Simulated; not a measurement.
# Random alloy of the diamond Si-Ge line, x = 0.25 (64 atoms): from LDA to hybrid functionals, part 2 of 4

What does exact exchange change in random alloy of the diamond Si-Ge line, x = 0.25 (64 atoms)?

Kohn-Sham DFT, PBE, PAW (set soft_2), plane waves.

The cell: 48 Si and 16 Ge. The host structure and its lattice constant were typed by rule, without a check against the phase diagram. Sampling is at Γ alone, for a cell whose shortest periodic width is 11 Å.

So far. Step 2 (Plane-wave single point): The r.m.s. force component of 0.36 eV/Å and the pressure of 0.31 GPa set the scale for the differences below.

### 3. Functional HSE06

HSE06 mixes in a quarter of exact exchange at short range, which counters self-interaction, at a higher cost.

This step: Kohn-Sham DFT, HSE06, PAW (set soft_2), plane waves.

Contents of input.yaml:

```yaml
crystal:
  lattice:
    - [11.0835, 0.0, 0.0]
    - [0.0, 11.0835, 0.0]
    - [0.0, 0.0, 11.0835]
  atoms:
    [... the 64 atom lines of step 2 ...]
kpoints:
  mp_grid: { grid: [1, 1, 1] }
hamiltonian:
  xc: hse06
scf:
  occupations: { method: fermi_dirac, width: 0.025 }
output:
  forces: true
  stress: true
  populations: true
  dos:
    method: { smearing: { sigma: 0.08 } }
    de: 0.1
    projected: { site_lists: { Ge: [Ge], Si: [Si] } }
  eigenvalues: true
```

Started as:

```bash
$ dft run input.yaml --threads 4 --pin off --max-ram 15872MiB --backend cpu --events-out ev --progress --plain --runs-dir out
```

Output:

```text
Warning: output.stress: scf.convergence.dr2_threshold = 1e-7 eV (the SCF's general default) is looser than the 1.6e-9 eV advised for a printed stress (1e-10 eV for each atom of the cell: 64, of which 16 are counted). What an SCF threshold leaves in a stress goes as its square root, and in the free energy as the threshold itself, and one threshold admits the most on a small cell: [...]
Warning: output.stress: scf.exx.energy_threshold = 1e-6 eV is looser than the 1.6e-7 eV advised for a stress under a hybrid functional (1e-8 eV for each atom of the cell: 64, of which 16 are counted). Every SCF of the exchange loop can meet its threshold on dr2 while the loop round them stops early: [...]
exact exchange: scf.exx.singularity resolves to wigner_seitz, which cuts the screened interaction at the faces of the exchange supercell's Wigner-Seitz cell, so that each pair interacts once, at the shortest of its separations (the periodic images that this leaves out come, [...]
[...]
Crystal: 64 atoms, lattice volume = 1361.541 Å³
Basis set: ecut = 420 eV, 26745 PW (Γ), exchange–correlation on 150×150×150 points (8 copies of the dense FFT grid, shifted against one another)
Bands: 272, of which v1, the nominal top of the filled ones, is band 208 counted from 1 (207 counted from 0)
Symmetry: 1 space group operations
[...]
k-points: 1
[...]
SCF iter   1: F=—  HF=-99229.774316 eV  |F-HF|=—  |Δ(HF+E_count)|=         —  Δρ=1.76e-3  dr2=6.20e-2  ethr=1.77e-3  ⟨swp⟩=8.0  Hψ=1253  notcnv=0
[...]
SCF iter   4: F=—  HF=-99229.773814 eV  |F-HF|=—  |Δ(HF+E_count)|=   6.15e-4  Δρ=8.03e-5  dr2=5.82e-5  ethr=1.47e-8  ⟨swp⟩=6.0  Hψ=1431  notcnv=0  defer=18
SCF iter   5: F=-99229.773884 eV  HF=-99229.773887 eV  |F-HF|=2.37e-6  |Δ(HF+E_count)|=   7.26e-5  Δρ=2.38e-5  dr2=1.39e-5  ethr=1.40e-8  ⟨swp⟩=6.0  Hψ=709  notcnv=0  defer=14
SCF 1 stopped early in 5 iterations: F = -99229.773884 eV  dr2 = 1.39e-5
[...]
Exchange kernel: α = 0.2500, screened, ω = 0.2079 Å⁻¹, Wigner–Seitz truncation, v(0) = 951.1248 eV·Å³, q-mesh 1×1×1, nearest image of the exchange supercell L = 11.08 Å, pair-density grid 48×48×48, without the augmentation charges, whose exchange is taken in its separable form (sized by the pseudopotential files, [...]
Frozen-core exchange: fock
SCF iter   1: F=—  HF=-99267.837273 eV  |F-HF|=—  |Δ(HF+E_count)|=         —  Δρ=6.70e-3  dr2=2.72e-1  ethr=3.34e-8  ⟨swp⟩=18.0  Hψ=1923  notcnv=0
[...]
SCF iter   7: F=—  HF=-99267.791723 eV  |F-HF|=—  |Δ(HF+E_count)|=   4.05e-3  Δρ=1.48e-4  dr2=7.71e-4  ethr=3.12e-8  ⟨swp⟩=5.0  Hψ=890  notcnv=0
SCF iter   8: F=-99267.791533 eV  HF=-99267.791537 eV  |F-HF|=4.08e-6  |Δ(HF+E_count)|=   1.87e-4  Δρ=2.03e-5  dr2=1.66e-5  ethr=3.12e-8  ⟨swp⟩=4.0  Hψ=631  notcnv=0
SCF 2 stopped early in 8 iterations: F = -99267.791533 eV  dr2 = 1.66e-5
  Residual-converged pass: ⟨swp⟩=5.0  Hψ=785  notcnv=0  max |occ|·‖R‖ = 6.3e-6 eV (tolerance 6.7e-6 eV)  dr2=1.70e-5  dr2_onsite=1.09e-6  max |Δocc| = 4.4e-16
[...]
hybrid outer 1: dexx = +1.754e-1 eV, tail = 2.86e-4 eV
[...]
Frozen-core exchange: fock
SCF iter   1: F=—  HF=-99267.793002 eV  |F-HF|=—  |Δ(HF+E_count)|=         —  Δρ=3.64e-5  dr2=1.70e-5  ethr=3.44e-7  ⟨swp⟩=12.0  Hψ=793  notcnv=0
[...]
SCF iter   6: F=—  HF=-99267.793007 eV  |F-HF|=—  |Δ(HF+E_count)|=   2.48e-8  Δρ=3.61e-7  dr2=5.62e-9  ethr=2.77e-11  ⟨swp⟩=5.0  Hψ=592  notcnv=0  defer=17
SCF iter   7: F=-99267.793007 eV  HF=-99267.793007 eV  |F-HF|=1.18e-9  |Δ(HF+E_count)|=   3.46e-9  Δρ=1.41e-7  dr2=1.12e-9  ethr=1.44e-12 (applied; sched 1.24e-12)  ⟨swp⟩=6.0  Hψ=649  notcnv=0  defer=7
SCF 3 converged in 7 iterations: F = -99267.793007 eV  dr2 = 1.12e-9
[...]
hybrid outer 2: dexx = +6.583e-6 eV, tail = 4.65e-8 eV, Δε = 2.42e-3 eV (about 4.16e-5 eV left of the loop's levels), ΔF = 4.12e-3 eV/Å (tail 3.21e-4)
hybrid SCF converged: 2 outer / 15 inner (+5 warm-up), last move |dexx| = 6.58e-6 eV, tail = 4.65e-8 eV
Stability not checked: this state was not tested for a lower state beside it, because the functional holds exact exchange (a hybrid, or Hartree-Fock), whose exchange loop this test does not read (fock_operator; see scf.lower_state_search)
Free energy (F): -99267.793007 eV
Frozen-core exchange: fock
[...]
Internal energy: -99267.793007 eV  (E = F + TS)
E sigma→0 (E₀):  -99267.793007 eV
Fermi energy:    6.904611 eV
[...]
Σ components = -99267.793007   (vs F -99267.793007, Δ=0.00e0)
--- Forces (eV/Å), atoms counted from 1 ---
  atom   1  Si    -0.71762309     0.73264300    -0.06916418
  atom   2  Si     0.32848938    -0.00642984     0.22315327
  atom   3  Si    -0.28995936     0.64105612    -0.64154092
  atom   4  Si    -0.19896017    -0.42207084     0.84653050
[...]
atom  64  Si    -0.22831300    -0.36659467     0.21656658
  max |Σ_I F_I| component: 1.52e-4 eV/Å
--- Stress (GPa, compression-positive) ---
       -1.547440       0.097439      -0.122611
        0.097439      -1.530449       0.132894
       -0.122611       0.132894      -1.528950
  P = ⅓ Tr σ = -1.5356 GPa (-15.356 kbar)
--- Band table (eV) ---
[...]
--- Löwdin populations: 64 sites ---
  site symbol       q [e]
     0     Si      3.9272
     1     Si      3.9489
     2     Si      3.9460
[...]
63     Si      3.9507
  spilling = 0.005163 (of n_electrons = 416.000000)
```

Elapsed: 2.7 min, on 4 threads of Intel Xeon Platinum 8259CL at 2.50GHz (Skylake/Cascade Lake), shared host; peak memory 3.4 GiB; 10 min of CPU time.

The program notes that the exchange threshold is loose for the stress and the SCF threshold is loose for the stress.

Forces differ from the reference by 23 meV/Å r.m.s., 6.2 % of their size; the pressure by -1.8 GPa and the gap by +0.61 eV. It took 2.7 min and 20 cycles; the reference's time can't be set against it, since the two runs asked for unlike analyses.

The run gave:

```yaml
free_energy: -99267.7930 eV
free_energy_per_atom: -1551.0593 eV/atom
scf_cycles: 20
pressure: -1.536 GPa
r_m_s_force_component: 0.3719 eV/Å
longest_force: 1.063 eV/Å
fermi_energy: 6.905 eV
spacing_of_highest_filled_and_lowest_empty_level: 1.252 eV
spilling_of_the_projection: 0.005163
```

Length of the force by element:

| element | coordination | atoms | mean length of the force (eV/Å) | spread | least | most |
| --- | --- | --- | --- | --- | --- | --- |
| Ge | all | 16 | 0.514 | 0.206 | 0.188 | 0.871 |
| Si | all | 48 | 0.627 | 0.239 | 0.170 | 1.06 |

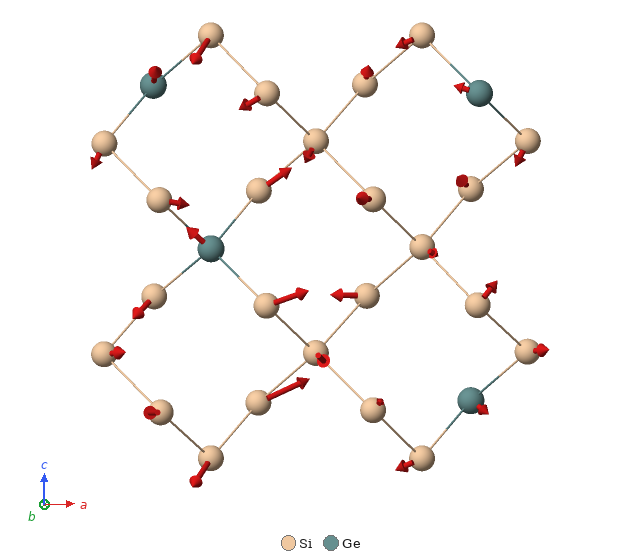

Forces as arrows; the longest in the cell is 1.06 eV/Å. Drawn is a slice 5 Å thick, seen along the normal of the ac plane.

Löwdin charges by element (they lack the spilled electrons, 0.034 e an atom on average):

| element | coordination | atoms | mean charge (e) | spread | least | most |
| --- | --- | --- | --- | --- | --- | --- |
| Ge | all | 16 | -0.0267 | 0.0177 | -0.0483 | -8.0e-4 |
| Si | all | 48 | 0.0536 | 0.0179 | 0.0279 | 0.101 |

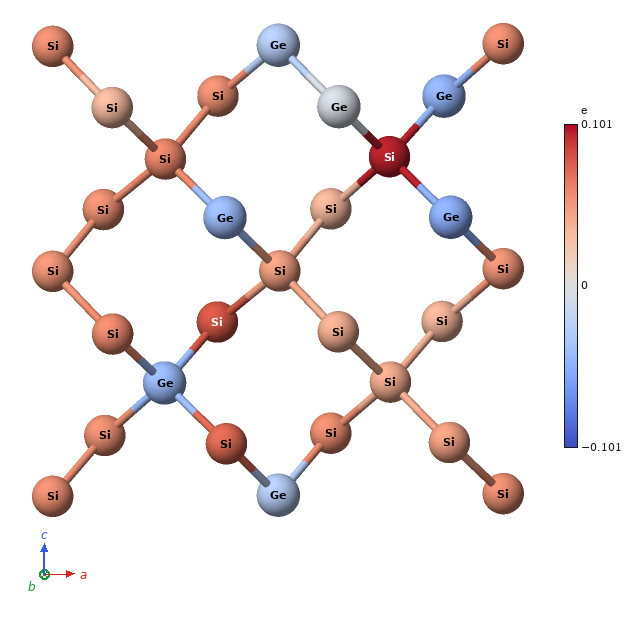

Atoms coloured by Löwdin charge. Drawn is a slice 5 Å thick, seen along the normal of the ac plane.

Charge against the make-up of the first shell:

| Ge neighbours of Ge | atoms | mean charge (e) |
| --- | --- | --- |
| 0 | 7 | -0.045 |
| 1 | 4 | -0.023 |
| 2 | 5 | -0.004 |

States in the cell by windows of 1 eV, zero at the Fermi level; the larger projections on atomic orbitals stand beside the total:

| from (eV) | to (eV) | total | Si p | Ge p | Si s | Ge s |
| --- | --- | --- | --- | --- | --- | --- |
| -18 | -15 | 0.0 | 0.0 | 0.0 | 0.0 | 0.0 |
| -15 | -14 | 0.4 | 0.0 | 0.0 | 0.2 | 0.1 |
| -14 | -13 | 3.5 | 0.4 | 0.1 | 1.5 | 1.4 |
| -13 | -12 | 13.9 | 2.7 | 1.0 | 6.0 | 4.1 |
| -12 | -11 | 28.3 | 5.7 | 2.0 | 15.7 | 4.7 |
| -11 | -10 | 0.0 | 0.0 | 0.0 | 0.0 | 0.0 |
| -10 | -9 | 34.7 | 9.8 | 3.4 | 16.1 | 5.1 |
| -9 | -8 | 9.3 | 4.6 | 1.5 | 2.7 | 0.4 |
| -8 | -7 | 3.4 | 1.4 | 0.4 | 0.9 | 0.7 |
| -7 | -6 | 20.6 | 8.3 | 2.9 | 7.7 | 1.6 |
| -6 | -5 | 0.0 | 0.0 | 0.0 | 0.0 | 0.0 |
| -5 | -4 | 60.0 | 39.4 | 13.0 | 5.5 | 1.5 |
| -4 | -3 | 12.0 | 9.0 | 2.9 | 0.0 | 0.0 |
| -3 | -2 | 50.0 | 37.6 | 11.8 | 0.0 | 0.0 |
| -2 | -1 | 14.0 | 9.8 | 4.0 | 0.0 | 0.0 |
| -1 | 0 | 6.0 | 4.2 | 1.6 | 0.0 | 0.0 |
| 0 | 1 | 13.9 | 5.9 | 1.5 | 3.0 | 1.4 |
| 1 | 2 | 18.1 | 7.4 | 2.2 | 5.7 | 1.7 |
| 2 | 3 | 32.1 | 16.4 | 4.7 | 5.6 | 1.7 |
| 3 | 4 | 27.9 | 12.2 | 3.8 | 2.4 | 0.8 |

The curve was stored every 0.100 eV, coarse against its broadening of 0.08 eV, so these counts are rough.

The stored curve holds about 256 of the 416 electrons; the rest, give or take the few that broadening carries across the Fermi level, lie in deeper levels below its range.

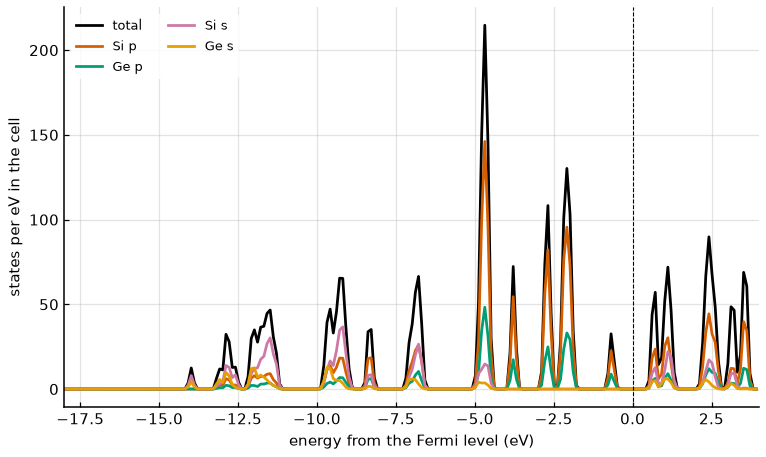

Total and projected density of states, with the broadening of the input.

The levels nearest the highest filled one (over half full), pooled over k-points and spins:

| level less the highest filled one (eV) | occupation |
| --- | --- |
| -1.34 | 2 |
| -1.33 | 2 |
| -1.30 | 2 |
| -0.0709 | 2 |
| -0.0676 | 2 |
| 0 | 2 |
| 1.25 | 0 |
| 1.27 | 0 |
| 1.29 | 0 |
| 1.31 | 0 |
| 1.34 | 0 |
| 1.36 | 0 |

### 4. Functional r2SCAN (500 eV)

The meta-GGA r2SCAN uses the kinetic energy density as well as the density and its gradient. Besides, the cutoff goes from 420 to 500 eV.

This step: Kohn-Sham DFT, r2SCAN, PAW (set soft_2), plane waves.

Changes to input.yaml since step 3:

```diff
@@ -10,3 +10,3 @@
 hamiltonian:
-  xc: hse06
+  xc: r2scan
 scf:
```

Output:

```text
[...]
Crystal: 64 atoms, lattice volume = 1361.541 Å³
Basis set: ecut = 500 eV, 34505 PW (Γ), exchange–correlation on 324×324×324 points (64 copies of the dense FFT grid, shifted against one another)
Bands: 272, of which v1, the nominal top of the filled ones, is band 208 counted from 1 (207 counted from 0)
Symmetry: 1 space group operations
[...]
k-points: 1
[...]
SCF iter   1: F=—  HF=-99513.084009 eV  |F-HF|=—  |Δ(HF+E_count)|=         —  Δρ=5.69e-3  dr2=4.05e-1  dr2_τ=3.25e-1  ethr=1.77e-3  ⟨swp⟩=7.0  Hψ=1205  notcnv=0  defer=20
[...]
SCF iter   7: F=—  HF=-99513.510081 eV  |F-HF|=—  |Δ(HF+E_count)|=   1.12e-6  Δρ=6.47e-6  dr2=5.24e-7  dr2_τ=7.99e-9  ethr=1.19e-9  ⟨swp⟩=2.0  Hψ=432  notcnv=0  defer=48
SCF iter   8: F=-99513.510081 eV  HF=-99513.510081 eV  |F-HF|=1.02e-9  |Δ(HF+E_count)|=   3.46e-7  Δρ=1.61e-6  dr2=3.32e-8  dr2_τ=4.40e-10  ethr=2.40e-11  ⟨swp⟩=19.0  Hψ=1666  notcnv=0
SCF 1 converged in 8 iterations: F = -99513.510081 eV  dr2 = 3.32e-8
[...]
SCF converged after 8 iterations
Free energy (F): -99513.510081 eV
[...]
Internal energy: -99513.510081 eV  (E = F + TS)
E sigma→0 (E₀):  -99513.510081 eV
Entropy (-TS):   -0.000000 eV (-0.000 meV/atom)
Fermi energy:    6.954650 eV
[...]
Σ components = -99513.510081   (vs F -99513.510081, Δ=0.00e0)
--- Forces (eV/Å), atoms counted from 1 ---
  atom   1  Si    -0.69103476     0.68626381    -0.06716106
  atom   2  Si     0.32305866    -0.01552424     0.22887901
  atom   3  Si    -0.29217553     0.60449368    -0.60812843
  atom   4  Si    -0.17794234    -0.40187153     0.81208662
[...]
atom  64  Si    -0.20358590    -0.34585585     0.20186039
  max |Σ_I F_I| component: 9.67e-6 eV/Å
--- Stress (GPa, compression-positive) ---
       -1.544594       0.092202      -0.113649
        0.092202      -1.524482       0.122673
       -0.113649       0.122673      -1.526475
  P = ⅓ Tr σ = -1.5319 GPa (-15.319 kbar)
--- Band table (eV) ---
[...]
--- Löwdin populations: 64 sites ---
  site symbol       q [e]
     0     Si      3.9124
     1     Si      3.9418
     2     Si      3.9386
[...]
63     Si      3.9444
  spilling = 0.005236 (of n_electrons = 416.000000)
```

It took 33 s on 4 threads; peak memory 3.2 GiB.

Forces differ from the reference by 29 meV/Å r.m.s., 7.9 % of their size; the pressure by -1.8 GPa and the gap by +0.20 eV. It took 33 s and 8 cycles; the reference's time can't be set against it, since the two runs asked for unlike analyses.

### 5. Functional LDA

LDA has no gradient correction and tends to overbind.

This step: Kohn-Sham DFT, LDA, PAW (set soft_2), plane waves.

Changes to input.yaml since step 4:

```diff
@@ -10,3 +10,3 @@
 hamiltonian:
-  xc: r2scan
+  xc: lda
 scf:
```

Output:

```text
[...]
Crystal: 64 atoms, lattice volume = 1361.541 Å³
Basis set: ecut = 420 eV, 26745 PW (Γ)
Bands: 272, of which v1, the nominal top of the filled ones, is band 208 counted from 1 (207 counted from 0)
Symmetry: 1 space group operations
[...]
k-points: 1
[...]
SCF iter   1: F=—  HF=-96657.337809 eV  |F-HF|=—  |Δ(HF+E_count)|=         —  Δρ=3.88e-3  dr2=2.46e-1  ethr=1.77e-3  ⟨swp⟩=7.0  Hψ=1204  notcnv=0  defer=23
[...]
SCF iter   7: F=—  HF=-96657.230195 eV  |F-HF|=—  |Δ(HF+E_count)|=   6.17e-7  Δρ=5.49e-6  dr2=3.44e-7  ethr=4.53e-10  ⟨swp⟩=2.0  Hψ=432  notcnv=0  defer=48
SCF iter   8: F=-96657.230195 eV  HF=-96657.230195 eV  |F-HF|=1.95e-8  |Δ(HF+E_count)|=   3.27e-7  Δρ=1.57e-6  dr2=3.35e-8  ethr=2.40e-11  ⟨swp⟩=17.0  Hψ=1613  notcnv=0
SCF 1 converged in 8 iterations: F = -96657.230195 eV  dr2 = 3.35e-8
[...]
SCF converged after 8 iterations
Free energy (F): -96657.230195 eV
[...]
Internal energy: -96657.230150 eV  (E = F + TS)
E sigma→0 (E₀):  -96657.230172 eV
Entropy (-TS):   -0.000045 eV (-0.001 meV/atom)
Fermi energy:    6.698972 eV
[...]
Σ components = -96657.230195   (vs F -96657.230195, Δ=0.00e0)
--- Forces (eV/Å), atoms counted from 1 ---
  atom   1  Si    -0.63719220     0.62369473    -0.06433889
  atom   2  Si     0.30333103    -0.01658103     0.21740637
  atom   3  Si    -0.27462663     0.54942408    -0.55857760
  atom   4  Si    -0.15596639    -0.36657046     0.73975805
[...]
atom  64  Si    -0.18446126    -0.31305713     0.18719326
  max |Σ_I F_I| component: 9.73e-5 eV/Å
--- Stress (GPa, compression-positive) ---
       -3.515543       0.084425      -0.105130
        0.084425      -3.492674       0.113546
       -0.105130       0.113546      -3.500205
  P = ⅓ Tr σ = -3.5028 GPa (-35.028 kbar)
--- Band table (eV) ---
[...]
--- Löwdin populations: 64 sites ---
  site symbol       q [e]
     0     Si      3.9157
     1     Si      3.9445
     2     Si      3.9404
[...]
63     Si      3.9484
  spilling = 0.004661 (of n_electrons = 416.000000)
```

The job ended after 9.4 s (4 threads; peak memory 1.3 GiB).

Forces differ from the reference by 49 meV/Å r.m.s., 13 % of their size; the pressure by -3.8 GPa and the gap by -0.12 eV.

### 6. Functional HSE06, support functions

HSE06 mixes in a quarter of exact exchange at short range, which counters self-interaction, at a higher cost. Besides, the basis becomes support functions.

This step: Kohn-Sham DFT, HSE06, PAW (set soft_2), localised support functions (medium).

input.yaml, the sections that differ from step 5:

```yaml
hamiltonian:
  xc: hse06
scf:
  occupations: { method: fermi_dirac, width: 0.025 }
  eigensolver: { kind: { support_functions: { accuracy: medium } } }
  max_iter: 150
output:
  forces: true
  stress: true
  populations: true
  dos:
    method: { smearing: { sigma: 0.08 } }
    de: 0.1
    projected: { site_lists: { Ge: [Ge], Si: [Si] } }
# crystal, kpoints: as in step 5
```

Output:

```text
Warning: scf.eigensolver.kind.support_functions: disabling space-group detection — the functions' gradient is summed over unrotated k-points, so no spatial operation reduces the k-mesh or symmetrises the density; time reversal is kept, so that k and −k are solved as one point where they differ and the mesh holds both, and exact exchange and, on two spinor components, a DFT+U term hold to it where the run has them: [...]
settings of this run that can trade accuracy for cost: scf.eigensolver.kind.support_functions [...]
[...]
Crystal: 64 atoms, lattice volume = 1361.541 Å³
Basis set: ecut = 420 eV, 26745 PW (Γ), exchange–correlation on 150×150×150 points (8 copies of the dense FFT grid, shifted against one another)
Bands: 250, of which v1, the nominal top of the filled ones, is band 208 counted from 1 (207 counted from 0)
Symmetry: 1 space group operations
k-points: 1
[...]
Frozen-core exchange: fock
the exchange is summed on every point of a grid of 54 × 54 × 54, since by a count of pairs a coarse grid of it takes 2.03 times the work, which unasked may be 1.00. A run that takes a coarse grid, as one with more room, another radius or other atoms can, [...]
SCF iter   1: F=—  HF=-99263.477931 eV  |F-HF|=—  |Δ(HF+E_count)|=         —  Δρ=4.25e-2  dr2=2.12e1  ethr=1.00e-1
[...]
SCF iter  10: F=—  HF=-99267.842847 eV  |F-HF|=—  |Δ(HF+E_count)|=   5.25e-4  Δρ=5.48e-6  dr2=6.15e-7  ethr=1.18e-9  κ⁻¹=1.1e-7(r=8)
SCF iter  11: F=-99267.843582 eV  HF=-99267.843582 eV  |F-HF|=9.55e-8  |Δ(HF+E_count)|=   7.35e-4  Δρ=2.08e-6  dr2=5.65e-8  ethr=1.48e-10
No other occupation of the levels around the gap (1.252 eV) was tried. Of the excitations found among 13 occupied and 13 unoccupied levels over 3.22 eV the one that comes closest to being self-consistent, from an occupied level near Si atom 56 (100 % of it band 207) into an unoccupied one near Si atom 46 (100 % of it band 208), [...]
SCF 1 converged in 11 iterations: F = -99267.846812 eV  dr2 = 5.65e-8
[...]
output.dos: on the support functions the solved levels are converged up to 2.372 eV from the Fermi level, so that the curves end at 1.909 eV, below the run's highest bands: a larger scf.n_extra_bands or scf.max_iter (beside forces or a stress its default or more) can extend them
SCF converged after 11 iterations
[...]
Free energy (F): -99267.846812 eV
Frozen-core exchange: fock
[...]
Internal energy: -99267.846812 eV  (E = F + TS)
E sigma→0 (E₀):  -99267.846812 eV
Fermi energy:    6.904284 eV
[...]
Σ components = -99267.846812   (vs F -99267.846812, Δ=0.00e0)
--- Forces (eV/Å), atoms counted from 1 ---
  atom   1  Si    -0.71751908     0.73336493    -0.06907089
  atom   2  Si     0.32822557    -0.00610232     0.22287692
  atom   3  Si    -0.28969451     0.64148316    -0.64190337
  atom   4  Si    -0.19920777    -0.42234018     0.84688719
[...]
atom  64  Si    -0.22864287    -0.36694902     0.21691736
  max |Σ_I F_I| component: 3.01e-4 eV/Å
--- Stress (GPa, compression-positive) ---
       -1.546051       0.097482      -0.122649
        0.097482      -1.529189       0.132894
       -0.122649       0.132894      -1.527422
  P = ⅓ Tr σ = -1.5342 GPa (-15.342 kbar)
--- Band table (eV) ---
[...]
guard bands above this table: 22 of the run's 250 bands (output.publish_guard_bands: true publishes all)
--- Löwdin populations: 64 sites ---
  site symbol       q [e]
     0     Si      3.9273
     1     Si      3.9489
     2     Si      3.9460
[...]
63     Si      3.9508
  spilling = 0.005165 (of n_electrons = 416.000000)
[...]
```

Elapsed: 13 min, on 4 threads; peak memory 9.9 GiB; 52 min of CPU time.

The program notes that the band table was not solved further than the SCF left it and it switched symmetry off.

Keys that differ from the reference: hamiltonian.xc = "hse06", support_functions.accuracy = "medium" and scf.max_iter = 150.

Forces differ from the reference by 23 meV/Å r.m.s., 6.2 % of their size; the pressure by -1.8 GPa and the gap by +0.61 eV. It took 13 min and 11 cycles; the reference's time can't be set against it, since the two runs asked for unlike analyses. The two runs also began from different starting densities, which bears on cycles and time. Against plane waves with the same functional the forces differ by 0.28 meV/Å r.m.s.

(Continued in part 3 of 4.)

[Logs are printed without paths, hosts, clocks, repeated set-up lines and the standing remarks that a program may print on its own settings, such as how far it seeks lower states.]

[Hosts, paths, dates, database ids (printed as entryN), source tags and the programs' standing remarks are cut or masked in the printed files.]
